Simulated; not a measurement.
# Neighbours in HfSi, shell by shell

HfSi in the cubic space group F4̄3m; a = 5.929 Å. The picture shows the structure after relaxing cell and atoms with LDA.

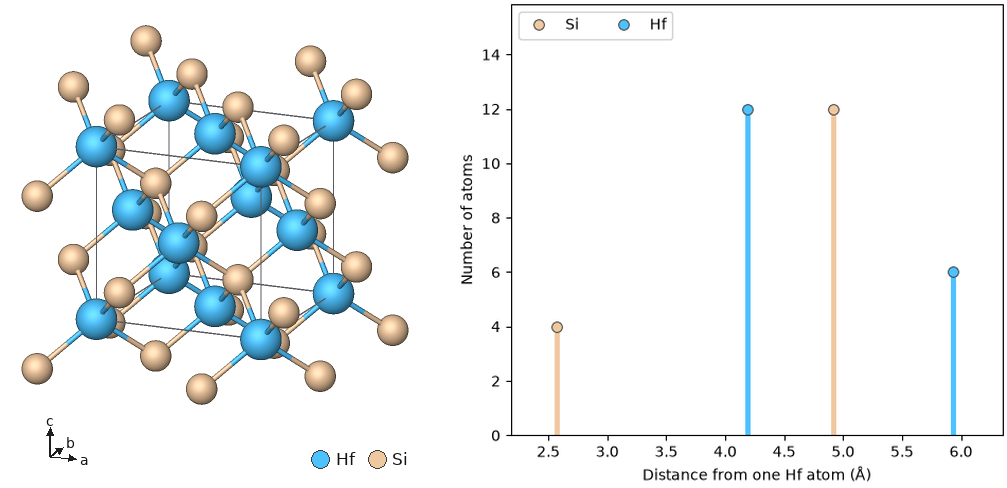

Counting outward from one Hf, the atoms come in shells: 4 Si at 2.57 Å, 12 Hf at 4.19 Å, 12 Si at 4.92 Å and 6 Hf at 5.93 Å. A pair distribution function has its peaks at these distances, each broadened by the atoms' motion. The nearest other Hf atoms lie 4.19 Å away, 1.63 times as far as the first shell.

```
distance (Å)  element  atoms
       2.567       Si      4
       4.192       Hf     12
       4.916       Si     12
       5.929       Hf      6
```

The structure was constructed for the calculation and doesn't come from an experiment.

Measured cost: 3.4 s on 8 threads of Arm Neoverse V2, shared host (cell relaxation, LDA, HfSi, 2 atoms, k-mesh 12×12×12, cutoff 420 eV).
